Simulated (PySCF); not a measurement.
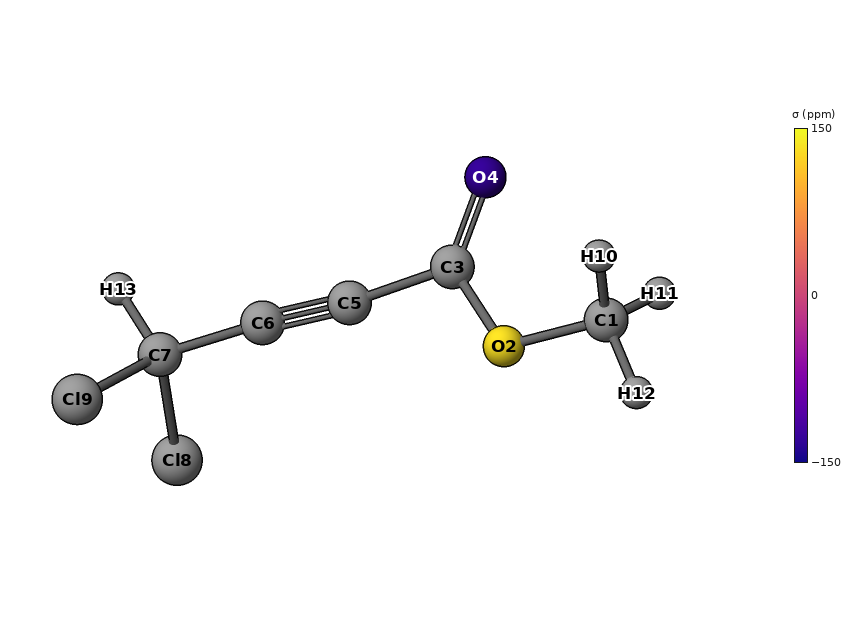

Atoms are coloured by their isotropic NMR shieldings (O only, the others grey). Geometry: an end point of a reaction path computed with GFN2-xTB. Level of theory: GIAO PBE0/pcSseg-1 NMR shielding, non-relativistic, gas phase (PySCF 2.14.0).

Give the isotropic NMR shieldings of the O atoms atom by atom.

```tsv
atom	σ (ppm)
O2	132.0
O4	−127.3
```

The PBE0/pcSseg-1 NMR shielding run behind this (13 atoms in its input) took 48 s of wall time on one thread of Arm Neoverse N1, with a peak memory of 0.82 GiB. The host was shared, so the time is rough.
